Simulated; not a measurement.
# States layer by layer in S/Pd(111)

The density of states of S/Pd(111), projected onto the atoms of each layer (PBE, 6 × 6 k-points in the plane). Symbols along the top name the layers, the dashed line is the Fermi level. The brightest or darkest 1 % of values share one colour.

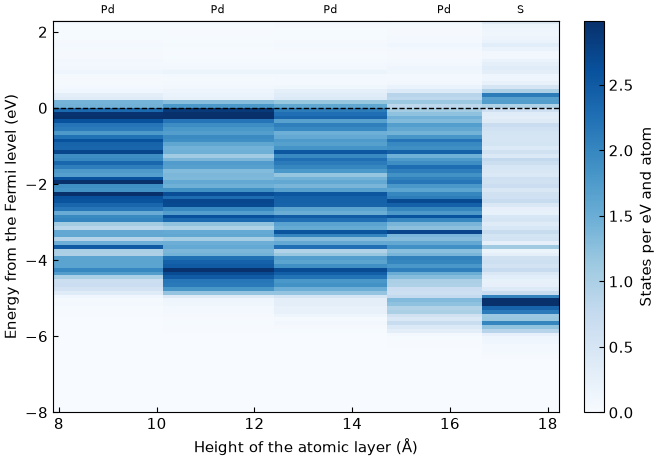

The filled S states in this window gather around −5.3 eV: 49 % of them lie within 0.75 eV of it. Within 1 eV of the Fermi level the Pd layer at 9.0 Å has the most states, 1.41 per eV and atom, and the S layer at 17.4 Å (one atom a cell, where full layers have four) the fewest, 0.69. There is one S atom to 26.2 Å² of surface. S sits on the upper face alone, in fcc hollows; whether it would rather sit elsewhere isn't told here. The lower face is bare. Only some of the empty bands were computed, so the map stops below the last of them and may lack states near its top.

The run (relaxation of atoms and DOS, PBE, Pd16S, 17 atoms, k-mesh 6×6×1, cutoff 420 eV) took 2.4 min on 4 threads of Arm Neoverse V1, shared host.
